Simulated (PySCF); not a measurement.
```xyz
18

C    -1.0362   -0.8122    0.1744
B    -2.1719    0.2148    0.1782
B     0.7375    0.1868   -1.6955
B     0.1635    1.6637    0.3464
B     0.3340    0.0242    0.3839
B    -0.2358   -1.0273   -1.1578
H    -1.2060   -1.6930    0.7900
H    -3.0116    0.1551    0.9962
H     1.9075    0.2634   -1.7017
H     0.0963    2.1717    1.4056
C     1.4662   -0.7247    1.2381
H     1.5821   -1.7714    0.9616
H     1.2012   -0.7100    2.2955
H     2.4444   -0.2542    1.1563
H    -0.3642   -2.0540   -1.7073
H    -2.2335    1.0646   -0.6273
H     0.1064    2.4312   -0.5363
H     0.2202    0.8711   -2.5003
```

Geometry: GFN2-xTB.

Level of theory: PySCF 2.14.0, PBE0/pcSseg-1, SCF density, gas phase, non-relativistic.

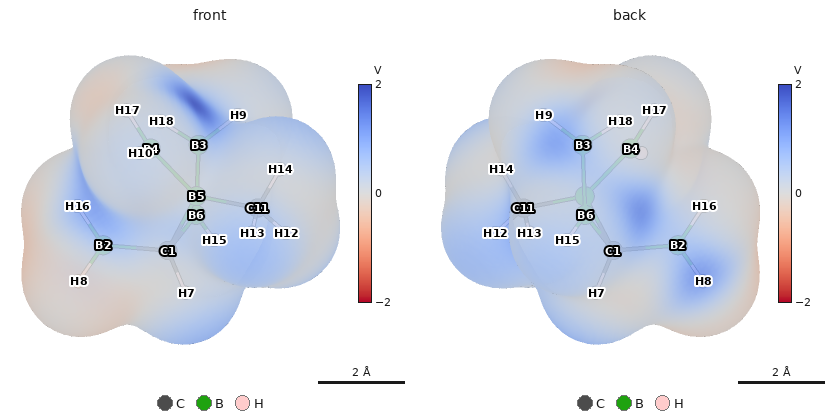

C2H11B5. The molecular electrostatic potential painted on the density surface at 0.002 e/bohr³, seen from the front and from behind; red is negative and blue positive.

Describe the electrostatic potential map.

Answer. The most negative region (about −0.3 V) lies over H8, the most positive (about +1.6 V) over B4.

What dipole moment does the calculation give?

Answer. Its dipole moment is 0.95 D.

The PBE0/pcSseg-1 NMR shielding run behind this (18 atoms in its input) took 23 s (wall time) on one thread of Arm Neoverse V2, with a peak memory of 0.84 GiB. The host was shared, so the time is rough.
